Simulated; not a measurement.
H7NSi2

Input file:

```
crystal:
  periodic: [false, false, false]
  atoms:
    - {symbol: Si, position_ang: [-1.074962, -0.979779, -0.200188]}
    - {symbol: N, position_ang: [0.935280, -1.274275, -0.060850]}
    - {symbol: H, position_ang: [1.114748, -2.198134, 0.318823]}
    - {symbol: H, position_ang: [-1.125315, -0.942041, 1.324782]}
    - {symbol: Si, position_ang: [-0.727360, 1.372783, -0.237159]}
    - {symbol: H, position_ang: [1.388654, -0.584737, 0.532835]}
    - {symbol: H, position_ang: [1.362540, -1.231303, -0.980254]}
    - {symbol: H, position_ang: [0.510044, 1.763430, 0.530707]}
    - {symbol: H, position_ang: [-0.519153, 1.951754, -1.600170]}
    - {symbol: H, position_ang: [-1.864475, 2.122301, 0.371473]}
basis:
  gaussian: {orbitals: def2-TZVPP}
hamiltonian: {xc: pbe0, dispersion: d4}
output: {orbitals: {seedname: orbitals}}
```

Launched as:

```sh
dft run in.yaml --threads 2 --pin off --events-out ev --progress --plain --max-ram 4352MiB
```

The product side of a reaction path; geometry: PBE0-D4/def2-TZVP.

All numbers below come from RKS PBE0-D4/def2-TZVPP.

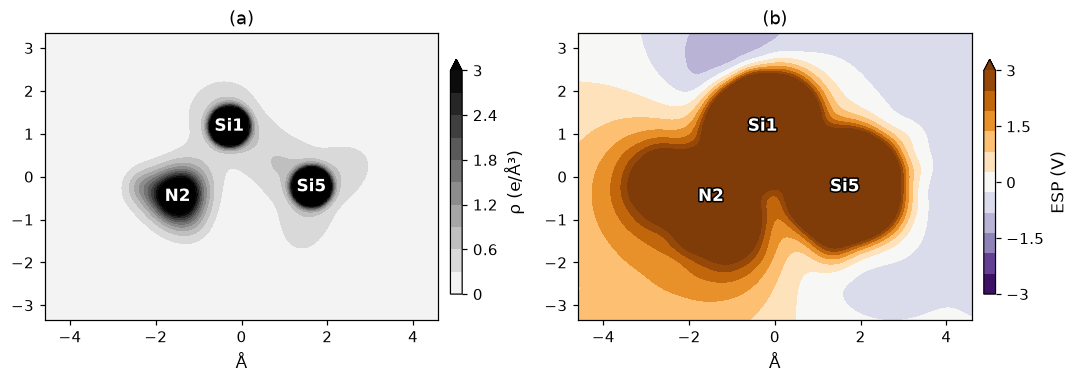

Figure 1. (a) total electron density; (b) molecular electrostatic potential on the plane of atoms N2, Si1 and Si5.

Describe what can be read from this map.

Answer. The section cuts through Si and N sites. Si–N (2.04 Å): ρ is about 0.57 e/Å³ halfway, with its minimum of 0.46 e/Å³ about 0.8 Å from Si. Si–Si (2.38 Å): ρ is about 0.59 e/Å³ halfway. In this plane, outside the dense part of the molecule, the potential is most negative (−1.2 V) near H4, which lies off the plane.

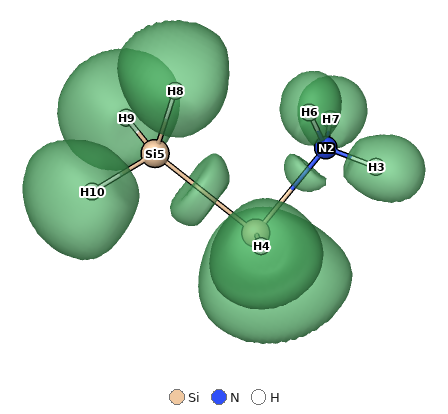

Figure 2. Isosurface of the ELF at 0.85 (green), seen at a tilt. Only the valence region is drawn (cores and ρ < 0.01 e/Å³ removed).

Describe the localisation domains.

Answer. At this value the surface marks out one region between bonded N–Si atoms (shared pairs), one region between bonded Si–Si atoms (shared pairs), seven regions around hydrogen nuclei and one lobe on Si, pointing away from the bonds (lone pairs).


Si–N (2.04 Å): the ELF peaks at about 0.95 between the atoms; a polar covalent bond. Si–Si (2.38 Å): the ELF peaks at about 1 between the atoms; a covalent bond.

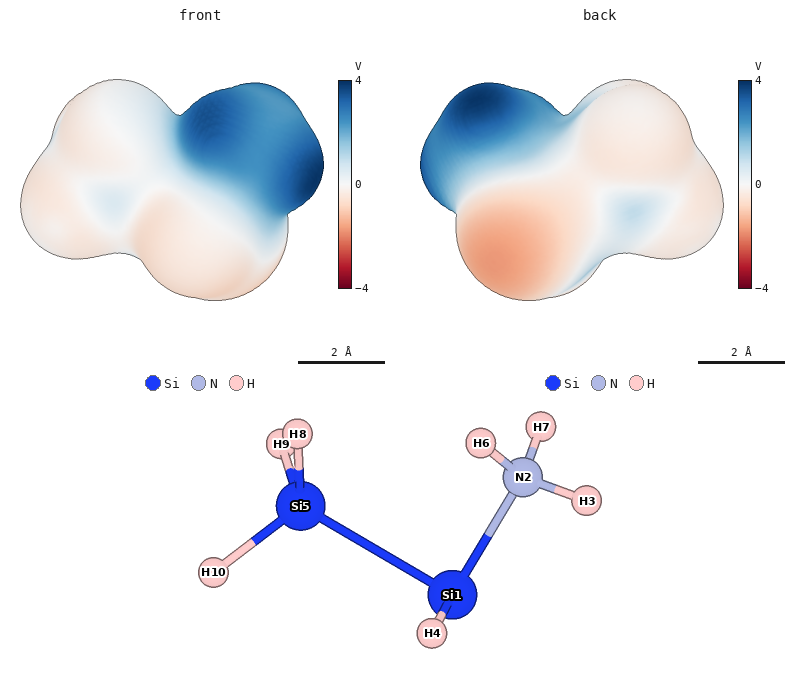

Figure 3. The electrostatic potential painted on the density surface at 0.004 e/bohr³, seen from the front and from behind; the colour scale runs from red (negative) to blue (positive). The bare structure is drawn below in the same view.

Describe the electrostatic potential map.

Answer. The most negative region (about −1.7 V, or −39 kcal/mol for a unit charge) lies over H4, the most positive (about +3.8 V, or +88 kcal/mol for a unit charge) over H3 and H7.

The PBE0-D4/def2-TZVPP run behind this (10 atoms in its input) needed 2.8 s on 2 threads of AMD EPYC 7R43. The host was shared, so the time is rough. The program was a development build.
